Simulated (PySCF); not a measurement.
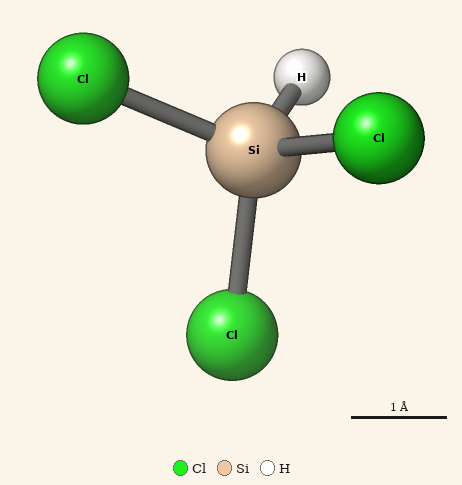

Fig. 1: The input geometry (ball-and-stick view, seen at a tilt). Bond lengths as drawn: Cl–Si 2.03 Å and H–Si 1.47 Å.

# Excited-state calculation, with input and output: SiHCl₃

- system: SiHCl₃, SMILES Cl[SiH](Cl)Cl
- method: TDA (BLYP)/def2-TZVP, RKS (PySCF 2.14.0)

The run did not end well. The geometry comes from this level: PBE0-D4/def2-TZVP.

## What the program printed
```
SCF not converged.
SCF energy = -1670.85965897422
E(BLYP) = -1670.859658974

WARN: Ground state SCF is not converged
```

This output came from the following input.

## Input file (input.py)
```python
from pyscf import gto, dft, tdscf

system = gto.M(
    atom='''
Cl     1.690930    -0.571430     0.891880
Si    -0.081300    -0.012690     0.075440
Cl     0.017700     1.933700    -0.491290
Cl    -0.476020    -1.170520    -1.544190
H     -1.151310    -0.179060     1.068150
''',
    verbose=3,
    charge=0,
    basis='def2-tzvp',
    max_memory=40,
    spin=0,
)

mf = dft.RKS(system, xc='blyp')
mf.direct_scf_tol = 0.0001
mf.conv_tol = 1e-08
mf.grids.level = 4
mf.max_cycle = 60
mf.kernel()

e_tot = mf.e_tot
print('E(%s) = %.9f' % ('BLYP', e_tot))

td = tdscf.TDA(mf)
td.nstates = 3
td.kernel()
td.analyze()
roots = td.e * 27.211386
osc = td.oscillator_strength()
print('state   eV      nm      f')
for i, (w, f) in enumerate(zip(roots, osc), 1):
    print('%3d %9.4f %8.1f %9.5f' % (i, w, 1239.842 / w, f))
```

Run as:
```bash
OMP_NUM_THREADS=1 python input.py
```

## Outcome

- outcome: stopped at the time limit
- basis functions: 154
- hardware: 1 thread of Arm Neoverse V1, 24 GiB of memory available, shared host
- wall time: 25 min
- peak memory: 0.78 GiB

The run was cut off by its time limit, so the output is incomplete.
